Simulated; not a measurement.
**Run report: CH6FSn, molecular dynamics (part 2 of 4)**

Continued. System: CH6FSn, multiplicity 2. Method: UHF/def2-SVP. It belongs to a series of runs on one base structure; here: dynamics from the highest image of the converged band.

Geometry of the input (Å):
```
H  -0.2186  -0.1222  -0.1490
Sn 0.8211  1.4206  0.0731
C  -0.9560  -1.5351  -0.1427
F  -0.2851  -2.2562  0.7513
H  2.4828  1.0070  0.0485
H  0.5104  2.5489  -1.1807
H  0.4483  2.1516  1.5773
H  -1.9674  -1.3080  0.1775
H  -0.8353  -1.9064  -1.1552
```

The program's output, continued:
```
md step   108: t =    54.00 fs  T =   895.6 K  F+E_penalty+E_count = -9630.99844425 eV  E_kin = 0.810344 eV  conserved = -9630.18810072 eV  (39 SCF iters)
md step   109: t =    54.50 fs  T =   525.9 K  F+E_penalty+E_count = -9630.64011665 eV  E_kin = 0.475885 eV  conserved = -9630.16423141 eV  (40 SCF iters)
md step   110: t =    55.00 fs  T =   642.5 K  F+E_penalty+E_count = -9630.75341883 eV  E_kin = 0.581340 eV  conserved = -9630.17207916 eV  (41 SCF iters)
md step   111: t =    55.50 fs  T =  1138.8 K  F+E_penalty+E_count = -9631.22931341 eV  E_kin = 1.030380 eV  conserved = -9630.19893332 eV  (42 SCF iters)
md step   112: t =    56.00 fs  T =  1609.6 K  F+E_penalty+E_count = -9631.66688964 eV  E_kin = 1.456411 eV  conserved = -9630.21047875 eV  (39 SCF iters)
md step   113: t =    56.50 fs  T =  1809.4 K  F+E_penalty+E_count = -9631.84297376 eV  E_kin = 1.637140 eV  conserved = -9630.20583411 eV  (39 SCF iters)
md step   114: t =    57.00 fs  T =  1745.6 K  F+E_penalty+E_count = -9631.77662308 eV  E_kin = 1.579456 eV  conserved = -9630.19716737 eV  (39 SCF iters)
md step   115: t =    57.50 fs  T =  1526.3 K  F+E_penalty+E_count = -9631.57150434 eV  E_kin = 1.381025 eV  conserved = -9630.19047909 eV  (40 SCF iters)
md step   116: t =    58.00 fs  T =  1250.9 K  F+E_penalty+E_count = -9631.31833944 eV  E_kin = 1.131852 eV  conserved = -9630.18648774 eV  (43 SCF iters)
md step   117: t =    58.50 fs  T =   983.8 K  F+E_penalty+E_count = -9631.07450223 eV  E_kin = 0.890134 eV  conserved = -9630.18436859 eV  (45 SCF iters)
md step   118: t =    59.00 fs  T =   760.7 K  F+E_penalty+E_count = -9630.87162450 eV  E_kin = 0.688314 eV  conserved = -9630.18331029 eV  (44 SCF iters)
md step   119: t =    59.50 fs  T =   600.4 K  F+E_penalty+E_count = -9630.72602311 eV  E_kin = 0.543226 eV  conserved = -9630.18279685 eV  (59 SCF iters)
md step   120: t =    60.00 fs  T =   512.1 K  F+E_penalty+E_count = -9630.64589072 eV  E_kin = 0.463346 eV  conserved = -9630.18254423 eV  (47 SCF iters)
md step   121: t =    60.50 fs  T =   500.6 K  F+E_penalty+E_count = -9630.63535832 eV  E_kin = 0.452927 eV  conserved = -9630.18243085 eV  (53 SCF iters)
md step   122: t =    61.00 fs  T =   567.8 K  F+E_penalty+E_count = -9630.69621470 eV  E_kin = 0.513739 eV  conserved = -9630.18247588 eV  (37 SCF iters)
md step   123: t =    61.50 fs  T =   712.6 K  F+E_penalty+E_count = -9630.82761471 eV  E_kin = 0.644786 eV  conserved = -9630.18282842 eV  (55 SCF iters)
md step   124: t =    62.00 fs  T =   928.5 K  F+E_penalty+E_count = -9631.02391399 eV  E_kin = 0.840139 eV  conserved = -9630.18377535 eV  (46 SCF iters)
md step   125: t =    62.50 fs  T =  1198.8 K  F+E_penalty+E_count = -9631.27049647 eV  E_kin = 1.084690 eV  conserved = -9630.18580616 eV  (44 SCF iters)
md step   126: t =    63.00 fs  T =  1488.9 K  F+E_penalty+E_count = -9631.53689392 eV  E_kin = 1.347218 eV  conserved = -9630.18967611 eV  (42 SCF iters)
md step   127: t =    63.50 fs  T =  1736.1 K  F+E_penalty+E_count = -9631.76703539 eV  E_kin = 1.570873 eV  conserved = -9630.19616225 eV  (39 SCF iters)
md step   128: t =    64.00 fs  T =  1842.6 K  F+E_penalty+E_count = -9631.87191115 eV  E_kin = 1.667228 eV  conserved = -9630.20468355 eV  (41 SCF iters)
md step   129: t =    64.50 fs  T =  1698.9 K  F+E_penalty+E_count = -9631.74708785 eV  E_kin = 1.537224 eV  conserved = -9630.20986395 eV  (38 SCF iters)
md step   130: t =    65.00 fs  T =  1282.9 K  F+E_penalty+E_count = -9631.36092189 eV  E_kin = 1.160768 eV  conserved = -9630.20015435 eV  (39 SCF iters)
md step   131: t =    65.50 fs  T =   809.4 K  F+E_penalty+E_count = -9630.90682497 eV  E_kin = 0.732353 eV  conserved = -9630.17447233 eV  (39 SCF iters)
md step   132: t =    66.00 fs  T =   669.6 K  F+E_penalty+E_count = -9630.76992433 eV  E_kin = 0.605865 eV  conserved = -9630.16405957 eV  (40 SCF iters)
md step   133: t =    66.50 fs  T =  1004.9 K  F+E_penalty+E_count = -9631.09472368 eV  E_kin = 0.909281 eV  conserved = -9630.18544293 eV  (39 SCF iters)
md step   134: t =    67.00 fs  T =  1517.1 K  F+E_penalty+E_count = -9631.57896049 eV  E_kin = 1.372674 eV  conserved = -9630.20628681 eV  (38 SCF iters)
md step   135: t =    67.50 fs  T =  1854.3 K  F+E_penalty+E_count = -9631.88633498 eV  E_kin = 1.677800 eV  conserved = -9630.20853491 eV  (38 SCF iters)
md step   136: t =    68.00 fs  T =  1910.8 K  F+E_penalty+E_count = -9631.93016210 eV  E_kin = 1.728956 eV  conserved = -9630.20120660 eV  (38 SCF iters)
md step   137: t =    68.50 fs  T =  1757.2 K  F+E_penalty+E_count = -9631.78359630 eV  E_kin = 1.589991 eV  conserved = -9630.19360506 eV  (38 SCF iters)
md step   138: t =    69.00 fs  T =  1498.9 K  F+E_penalty+E_count = -9631.54467715 eV  E_kin = 1.356208 eV  conserved = -9630.18846923 eV  (40 SCF iters)
md step   139: t =    69.50 fs  T =  1215.6 K  F+E_penalty+E_count = -9631.28541541 eV  E_kin = 1.099924 eV  conserved = -9630.18549141 eV  (42 SCF iters)
md step   140: t =    70.00 fs  T =   956.9 K  F+E_penalty+E_count = -9631.04963584 eV  E_kin = 0.865781 eV  conserved = -9630.18385521 eV  (45 SCF iters)
md step   141: t =    70.50 fs  T =   750.8 K  F+E_penalty+E_count = -9630.86231631 eV  E_kin = 0.679350 eV  conserved = -9630.18296678 eV  (49 SCF iters)
md step   142: t =    71.00 fs  T =   613.3 K  F+E_penalty+E_count = -9630.73744515 eV  E_kin = 0.554950 eV  conserved = -9630.18249563 eV  (49 SCF iters)
md step   143: t =    71.50 fs  T =   553.0 K  F+E_penalty+E_count = -9630.68261442 eV  E_kin = 0.500328 eV  conserved = -9630.18228638 eV  (53 SCF iters)
md step   144: t =    72.00 fs  T =   573.5 K  F+E_penalty+E_count = -9630.70121258 eV  E_kin = 0.518918 eV  conserved = -9630.18229461 eV  (54 SCF iters)
md step   145: t =    72.50 fs  T =   674.7 K  F+E_penalty+E_count = -9630.79303910 eV  E_kin = 0.610476 eV  conserved = -9630.18256332 eV  (39 SCF iters)
md step   146: t =    73.00 fs  T =   851.5 K  F+E_penalty+E_count = -9630.95366599 eV  E_kin = 0.770431 eV  conserved = -9630.18323542 eV  (47 SCF iters)
md step   147: t =    73.50 fs  T =  1091.7 K  F+E_penalty+E_count = -9631.17237868 eV  E_kin = 0.987775 eV  conserved = -9630.18460414 eV  (43 SCF iters)
md step   148: t =    74.00 fs  T =  1371.4 K  F+E_penalty+E_count = -9631.42804913 eV  E_kin = 1.240855 eV  conserved = -9630.18719456 eV  (41 SCF iters)
md step   149: t =    74.50 fs  T =  1647.1 K  F+E_penalty+E_count = -9631.68207164 eV  E_kin = 1.490290 eV  conserved = -9630.19178133 eV  (38 SCF iters)
md step   150: t =    75.00 fs  T =  1845.7 K  F+E_penalty+E_count = -9631.86900622 eV  E_kin = 1.670057 eV  conserved = -9630.19894896 eV  (47 SCF iters)
md step   151: t =    75.50 fs  T =  1863.6 K  F+E_penalty+E_count = -9631.89340404 eV  E_kin = 1.686213 eV  conserved = -9630.20719082 eV  (37 SCF iters)
md step   152: t =    76.00 fs  T =  1606.0 K  F+E_penalty+E_count = -9631.66231450 eV  E_kin = 1.453155 eV  conserved = -9630.20915969 eV  (38 SCF iters)
md step   153: t =    76.50 fs  T =  1111.2 K  F+E_penalty+E_count = -9631.19891589 eV  E_kin = 1.005458 eV  conserved = -9630.19345742 eV  (37 SCF iters)
md step   154: t =    77.00 fs  T =   676.1 K  F+E_penalty+E_count = -9630.77950319 eV  E_kin = 0.611788 eV  conserved = -9630.16771525 eV  (40 SCF iters)
md step   155: t =    77.50 fs  T =   676.6 K  F+E_penalty+E_count = -9630.77957841 eV  E_kin = 0.612223 eV  conserved = -9630.16735500 eV  (41 SCF iters)
md step   156: t =    78.00 fs  T =  1117.7 K  F+E_penalty+E_count = -9631.20422690 eV  E_kin = 1.011314 eV  conserved = -9630.19291255 eV  (40 SCF iters)
md step   157: t =    78.50 fs  T =  1627.2 K  F+E_penalty+E_count = -9631.68130992 eV  E_kin = 1.472349 eV  conserved = -9630.20896052 eV  (38 SCF iters)
md step   158: t =    79.00 fs  T =  1904.0 K  F+E_penalty+E_count = -9631.93003863 eV  E_kin = 1.722757 eV  conserved = -9630.20728198 eV  (40 SCF iters)
md step   159: t =    79.50 fs  T =  1904.8 K  F+E_penalty+E_count = -9631.92265661 eV  E_kin = 1.723487 eV  conserved = -9630.19916986 eV  (38 SCF iters)
md step   160: t =    80.00 fs  T =  1721.6 K  F+E_penalty+E_count = -9631.74976714 eV  E_kin = 1.557710 eV  conserved = -9630.19205727 eV  (39 SCF iters)
md step   161: t =    80.50 fs  T =  1456.9 K  F+E_penalty+E_count = -9631.50574168 eV  E_kin = 1.318244 eV  conserved = -9630.18749760 eV  (39 SCF iters)
md step   162: t =    81.00 fs  T =  1183.2 K  F+E_penalty+E_count = -9631.25548492 eV  E_kin = 1.070570 eV  conserved = -9630.18491457 eV  (41 SCF iters)
md step   163: t =    81.50 fs  T =   943.7 K  F+E_penalty+E_count = -9631.03743034 eV  E_kin = 0.853899 eV  conserved = -9630.18353169 eV  (45 SCF iters)
md step   164: t =    82.00 fs  T =   762.7 K  F+E_penalty+E_count = -9630.87289618 eV  E_kin = 0.690073 eV  conserved = -9630.18282316 eV  (49 SCF iters)
md step   165: t =    82.50 fs  T =   652.8 K  F+E_penalty+E_count = -9630.77315027 eV  E_kin = 0.590652 eV  conserved = -9630.18249797 eV  (46 SCF iters)
md step   166: t =    83.00 fs  T =   620.1 K  F+E_penalty+E_count = -9630.74349383 eV  E_kin = 0.561074 eV  conserved = -9630.18241985 eV  (38 SCF iters)
md step   167: t =    83.50 fs  T =   666.1 K  F+E_penalty+E_count = -9630.78521706 eV  E_kin = 0.602661 eV  conserved = -9630.18255560 eV  (39 SCF iters)
md step   168: t =    84.00 fs  T =   788.1 K  F+E_penalty+E_count = -9630.89608547 eV  E_kin = 0.713124 eV  conserved = -9630.18296156 eV  (51 SCF iters)
md step   169: t =    84.50 fs  T =   978.9 K  F+E_penalty+E_count = -9631.06954075 eV  E_kin = 0.885733 eV  conserved = -9630.18380802 eV  (49 SCF iters)
md step   170: t =    85.00 fs  T =  1223.3 K  F+E_penalty+E_count = -9631.29228591 eV  E_kin = 1.106840 eV  conserved = -9630.18544627 eV  (43 SCF iters)
md step   171: t =    85.50 fs  T =  1493.0 K  F+E_penalty+E_count = -9631.53940302 eV  E_kin = 1.350904 eV  conserved = -9630.18849942 eV  (41 SCF iters)
md step   172: t =    86.00 fs  T =  1737.7 K  F+E_penalty+E_count = -9631.76613642 eV  E_kin = 1.572323 eV  conserved = -9630.19381293 eV  (40 SCF iters)
md step   173: t =    86.50 fs  T =  1875.2 K  F+E_penalty+E_count = -9631.89833931 eV  E_kin = 1.696677 eV  conserved = -9630.20166185 eV  (50 SCF iters)
md step   174: t =    87.00 fs  T =  1797.7 K  F+E_penalty+E_count = -9631.83561962 eV  E_kin = 1.626585 eV  conserved = -9630.20903488 eV  (38 SCF iters)
md step   175: t =    87.50 fs  T =  1437.6 K  F+E_penalty+E_count = -9631.50685609 eV  E_kin = 1.300802 eV  conserved = -9630.20605410 eV  (39 SCF iters)
md step   176: t =    88.00 fs  T =   915.8 K  F+E_penalty+E_count = -9631.01256882 eV  E_kin = 0.828642 eV  conserved = -9630.18392672 eV  (40 SCF iters)
md step   177: t =    88.50 fs  T =   602.6 K  F+E_penalty+E_count = -9630.70818696 eV  E_kin = 0.545235 eV  conserved = -9630.16295234 eV  (39 SCF iters)
md step   178: t =    89.00 fs  T =   790.1 K  F+E_penalty+E_count = -9630.89026653 eV  E_kin = 0.714926 eV  conserved = -9630.17534004 eV  (41 SCF iters)
md step   179: t =    89.50 fs  T =  1309.3 K  F+E_penalty+E_count = -9631.38607003 eV  E_kin = 1.184650 eV  conserved = -9630.20141976 eV  (40 SCF iters)
md step   180: t =    90.00 fs  T =  1756.4 K  F+E_penalty+E_count = -9631.79963498 eV  E_kin = 1.589246 eV  conserved = -9630.21038920 eV  (40 SCF iters)
md step   181: t =    90.50 fs  T =  1922.5 K  F+E_penalty+E_count = -9631.94434309 eV  E_kin = 1.739538 eV  conserved = -9630.20480494 eV  (38 SCF iters)
md step   182: t =    91.00 fs  T =  1835.4 K  F+E_penalty+E_count = -9631.85701747 eV  E_kin = 1.660708 eV  conserved = -9630.19630930 eV  (39 SCF iters)
md step   183: t =    91.50 fs  T =  1604.7 K  F+E_penalty+E_count = -9631.64193640 eV  E_kin = 1.451961 eV  conserved = -9630.18997500 eV  (39 SCF iters)
md step   184: t =    92.00 fs  T =  1326.1 K  F+E_penalty+E_count = -9631.38608103 eV  E_kin = 1.199860 eV  conserved = -9630.18622148 eV  (41 SCF iters)
md step   185: t =    92.50 fs  T =  1060.7 K  F+E_penalty+E_count = -9631.14397040 eV  E_kin = 0.959746 eV  conserved = -9630.18422407 eV  (41 SCF iters)
md step   186: t =    93.00 fs  T =   842.8 K  F+E_penalty+E_count = -9630.94577569 eV  E_kin = 0.762555 eV  conserved = -9630.18322095 eV  (46 SCF iters)
md step   187: t =    93.50 fs  T =   690.1 K  F+E_penalty+E_count = -9630.80715986 eV  E_kin = 0.624420 eV  conserved = -9630.18273981 eV  (55 SCF iters)
md step   188: t =    94.00 fs  T =   611.5 K  F+E_penalty+E_count = -9630.73584649 eV  E_kin = 0.553307 eV  conserved = -9630.18253922 eV  (39 SCF iters)
md step   189: t =    94.50 fs  T =   610.7 K  F+E_penalty+E_count = -9630.73509989 eV  E_kin = 0.552574 eV  conserved = -9630.18252563 eV  (40 SCF iters)
md step   190: t =    95.00 fs  T =   687.9 K  F+E_penalty+E_count = -9630.80509904 eV  E_kin = 0.622393 eV  conserved = -9630.18270620 eV  (38 SCF iters)
md step   191: t =    95.50 fs  T =   839.6 K  F+E_penalty+E_count = -9630.94284040 eV  E_kin = 0.759656 eV  conserved = -9630.18318475 eV  (46 SCF iters)
md step   192: t =    96.00 fs  T =  1057.0 K  F+E_penalty+E_count = -9631.14062811 eV  E_kin = 0.956424 eV  conserved = -9630.18420383 eV  (44 SCF iters)
md step   193: t =    96.50 fs  T =  1322.2 K  F+E_penalty+E_count = -9631.38259559 eV  E_kin = 1.196369 eV  conserved = -9630.18622611 eV  (40 SCF iters)
md step   194: t =    97.00 fs  T =  1600.7 K  F+E_penalty+E_count = -9631.63829769 eV  E_kin = 1.448310 eV  conserved = -9630.18998719 eV  (39 SCF iters)
md step   195: t =    97.50 fs  T =  1831.4 K  F+E_penalty+E_count = -9631.85327774 eV  E_kin = 1.657044 eV  conserved = -9630.19623419 eV  (39 SCF iters)
md step   196: t =    98.00 fs  T =  1920.5 K  F+E_penalty+E_count = -9631.94205303 eV  E_kin = 1.737697 eV  conserved = -9630.20435603 eV  (39 SCF iters)
md step   197: t =    98.50 fs  T =  1764.4 K  F+E_penalty+E_count = -9631.80557156 eV  E_kin = 1.596460 eV  conserved = -9630.20911140 eV  (38 SCF iters)
md step   198: t =    99.00 fs  T =  1344.9 K  F+E_penalty+E_count = -9631.41645488 eV  E_kin = 1.216884 eV  conserved = -9630.19957075 eV  (46 SCF iters)
md step   199: t =    99.50 fs  T =   870.2 K  F+E_penalty+E_count = -9630.96243704 eV  E_kin = 0.787383 eV  conserved = -9630.17505439 eV  (39 SCF iters)
these checks for a lower state are left out or cut short: starts, cluster_reference, orbital_swaps, neighbouring_geometries, increment
1006 factors; integrals over basis functions are off by at most 3.7e-4 eV
mean field evaluation 1504: about -9630.8110 eV, gradient 1.6e-5 eV
mean field -9630.81098682 eV, -353.9257757677 hartree, gradient 3.1e-5 eV, S^2 0.753202; 0 other end points of the search recorded, 0 dependent functions left out
the calculation of the forces begins
reference -9630.81098682 eV, -353.9257757677 hartree; 22, 21 occupied and 62, 63 virtual orbitals, 1006 factors
1006 factors; integrals over basis functions are off by at most 3.7e-4 eV
mean field -9630.81098682 eV, -353.9257757677 hartree, gradient 3.1e-5 eV, S^2 0.753202; 1 other end points of the search recorded, 0 dependent functions left out
the calculation of the forces begins
reference -9630.81098682 eV, -353.9257757677 hartree; 22, 21 occupied and 62, 63 virtual orbitals, 1006 factors
md step   200: t =   100.00 fs  T =   713.9 K  F+E_penalty+E_count = -9630.81098682 eV  E_kin = 0.645977 eV  conserved = -9630.16500990 eV  (45 SCF iters)
```

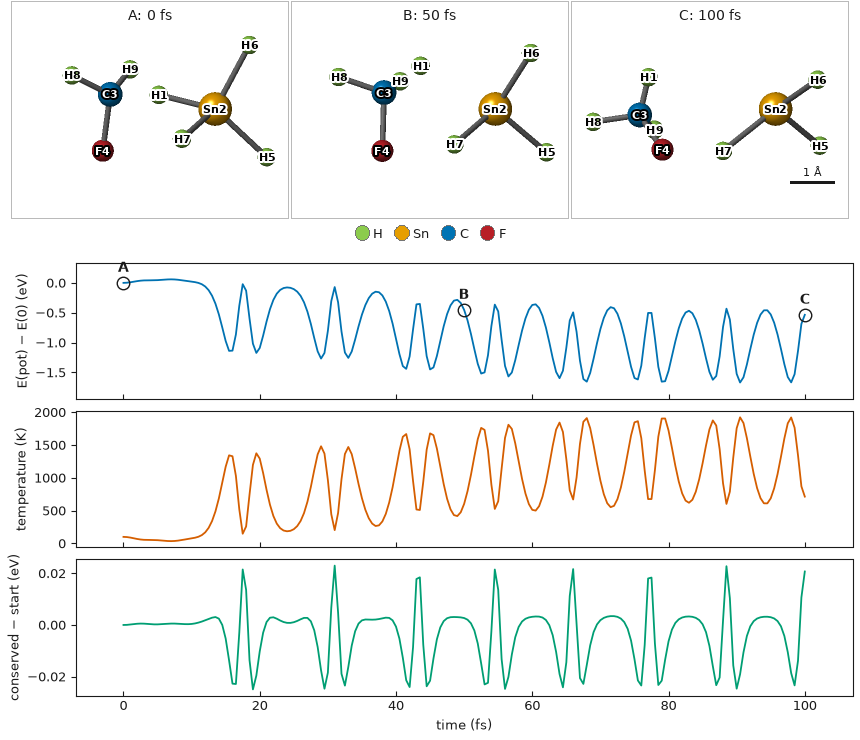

Figure 1. Frames of the molecular dynamics (ball-and-stick, seen at a tilt) above the curves, on which the letters mark them. The trajectory kept here has 201 frames over 100 fs. The temperature starts at 100 K, ranges from 36 to 1923 K and averages 1199 K over the second half. The potential energy ends 0.535 eV below its first value. The conserved quantity stays within 0.048 eV. After an unweighted best fit of the last frame on the first, the root-mean-square displacement is 1.17 Å, and H1 has moved furthest (2.04 Å).

```
Total energy: -9630.81098682 eV, -353.9257757677 hartree
Atom 0 at    -1.808395    -2.202989    -0.730822 Å, force    -6.028362     8.202533    -8.954308 eV/Å
Atom 1 at     0.906083     1.558125     0.087856 Å, force    -0.092049     0.220598    -0.161279 eV/Å
Atom 2 at    -1.396798    -2.704321    -0.124671 Å, force     5.489665    -8.147789     9.052699 eV/Å
Atom 3 at    -0.472989    -2.059809     0.597094 Å, force     0.839688     1.038740     0.149520 eV/Å
Atom 4 at     2.198680     0.621627    -0.550337 Å, force    -0.047977     0.040108     0.169901 eV/Å
Atom 5 at     1.211572     3.237287    -0.176389 Å, force     0.027924    -0.126998    -0.060887 eV/Å
Atom 6 at     0.636469     1.379552     1.764296 Å, force     0.096388    -0.163873     0.058396 eV/Å
Atom 7 at    -2.093892    -3.105320     0.582994 Å, force    -0.768057    -0.306514     0.212824 eV/Å
Atom 8 at    -0.936398    -3.528967    -0.618353 Å, force     0.482780    -0.756806    -0.466867 eV/Å
Dipole moment:    -0.365779    -0.308854    -0.252682 e Å
```

Trajectory as extended XYZ (Å, eV, eV/Å), 49 of the 201 frames kept, from step=0 to step=200:
```
9
Properties=species:S:1:pos:R:3:forces:R:3 step=0 time_fs=0.0 energy=-9630.27619 temperature=100.0
H    -0.2186   -0.1222   -0.1490    0.0049   0.0127  -0.0007
Sn    0.8211    1.4206    0.0731   -0.0017  -0.0026   0.0030
C    -0.9560   -1.5351   -0.1427   -0.0119   0.0012  -0.0193
F    -0.2851   -2.2562    0.7513    0.0105  -0.0101   0.0162
H     2.4828    1.0070    0.0485   -0.0022   0.0006  -0.0017
H     0.5104    2.5489   -1.1807    0.0013  -0.0002   0.0010
H     0.4483    2.1516    1.5773    0.0021   0.0000  -0.0011
H    -1.9674   -1.3080    0.1775   -0.0037  -0.0008   0.0009
H    -0.8353   -1.9064   -1.1552    0.0007  -0.0008   0.0019
9
Properties=species:S:1:pos:R:3:forces:R:3 step=4 time_fs=2.0 energy=-9630.24710 temperature=68.4
H    -0.2229   -0.1312   -0.1656   -0.0126   0.0109   0.0474
Sn    0.8217    1.4206    0.0732   -0.4600   0.1236   0.2233
C    -0.9613   -1.5375   -0.1499   -0.1236   0.3850   1.2855
F    -0.2824   -2.2572    0.7555   -0.3039   0.2337  -0.2711
H     2.4553    1.0051    0.0174    0.3833  -0.0844   0.0427
H     0.5079    2.5621   -1.1578   -0.0299   0.0613  -0.1048
H     0.4322    2.1684    1.5848    0.0952  -0.1515  -0.1873
H    -1.9801   -1.2898    0.1706    0.4094  -0.2019  -0.1166
H    -0.8226   -1.8958   -1.1378    0.0421  -0.3768  -0.9193
9
Properties=species:S:1:pos:R:3:forces:R:3 step=8 time_fs=4.0 energy=-9630.23334 temperature=53.0
H    -0.2277   -0.1400   -0.1803   -0.0405  -0.0128   0.0932
Sn    0.8220    1.4206    0.0734   -0.6948   0.1961   0.2906
C    -0.9667   -1.5389   -0.1535    0.4695   0.1722   0.9091
F    -0.2804   -2.2577    0.7592   -0.5541   0.4148  -0.4796
H     2.4418    1.0001   -0.0122    0.5575  -0.1183   0.0766
H     0.5043    2.5775   -1.1388   -0.0426   0.0768  -0.1585
H     0.4198    2.1797    1.5855    0.1603  -0.2408  -0.2559
H    -1.9789   -1.2789    0.1599    0.2403  -0.2508  -0.0429
H    -0.8088   -1.8980   -1.1508   -0.0955  -0.2371  -0.4327
```

Run time: the run behind this (9 atoms in its input) needed 3.7 min (wall time) on 2 threads of Intel Xeon at 2.6 GHz (Ice Lake), with a peak memory of 0.22 GiB. Command: `dft run input.yaml --threads 2 --pin off --max-ram 3072MiB --backend cpu --events-out ev --progress --plain --runs-dir out`. The host was shared with other jobs. The program was a development build.
